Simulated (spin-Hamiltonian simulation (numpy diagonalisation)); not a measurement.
# O₂⁻: a simulated EPR spectrum

This powder spectrum is simulated, not measured: a spin Hamiltonian for the superoxide ion O₂⁻ with chosen parameters was diagonalised for many field directions at 9.5 GHz.

Parameters: spin S = 1/2; g = 1.9653, 2.0057 and 2.2868 along x, y and z; A(¹⁷O) = −210, 30.0 and 30.0 MHz along x, y and z for the 0.04 % of O atoms that are ¹⁷O; line width 3 mT from peak to peak.

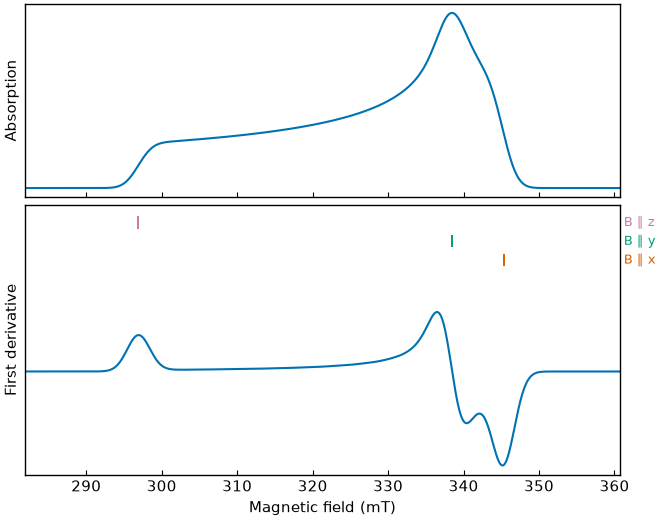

The marks above the curve show where single crystallites absorb with the field along the named axis, hyperfine splitting left out. The main signal is spread out because g depends on direction. It starts near 296.8 mT, where crystallites with the axis of largest g (2.2868) along the field absorb, and ends near 345.4 mT (g = 1.9653). Only 0.04 % of O atoms are ¹⁷O, so its hyperfine splitting of 0.94 to 7.6 mT leaves no more than faint satellites.
